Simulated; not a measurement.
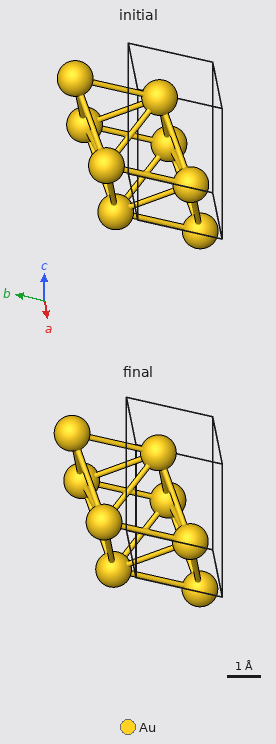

The structure of crystalline Au (built on the hcp type) (coarse preliminary run) before (top) and after (bottom) a relaxation, at one scale.

The picture is a ball-and-stick view of the cell of the calculation, repeated 2 × 2 × 1 with one cell outlined, seen from a free direction.

The calculation used an electronic-structure code, DFT PBE, scalar-relativistic, plane waves, PAW.

Input
```yaml
crystal:
  lattice:
    - [2.8847937833, 0.0, 0.0]
    - [-1.4423968916, 2.498304701, 0.0]
    - [0.0, 0.0, 4.711829846]
  atoms:
    - { symbol: Au, position: [0.3333333333, 0.6666666667, 0.75] }
    - { symbol: Au, position: [0.6666666667, 0.3333333333, 0.25] }
basis:
  ecutwfc: 420
  ecutrho_ratio: 4
kpoints:
  mp_grid: { grid: [8, 8, 4] }
hamiltonian:
  xc: pbe
scf:
  occupations: { method: gaussian, width: 0.05 }
output:
  forces: true
  stress: true
  eigenvalues: true
relax:
  f_tol: 0.03
  max_steps: 60
  cell: { stress_tol: 0.3 }
```

Describe what moved and what it gained.

Answer. No atom moves by more than 0.005 Å relative to the cell. The volume changes by +6.5 %, with a = b 2.885 → 2.950 Å (+2.3 %), c 4.712 → 4.800 Å (+1.9 %). Among the contacts that change: Au1–Au1 2.885 → 2.950 Å, Au1–Au2 2.885 → 2.943 Å. The space group stays P6_3/mmc (No. 194). Over 2 accepted moves (4 points after the start) the energy falls by 32.2 meV per atom. All forces vanish by symmetry, so only the cell relaxes. Pressure: 9.88 GPa at the start and −0.09 GPa at the end. The line search rejected the trial step at point 1 of the run. At 1 point the geometry stayed and the basis and grid were re-selected for the new cell (energy shift of 0.4 meV per atom at most each time).

The PBE cell relaxation behind this (2 atoms in its input) took 2.2 s (wall time) on 4 threads (processor not recorded). The program was a development build.
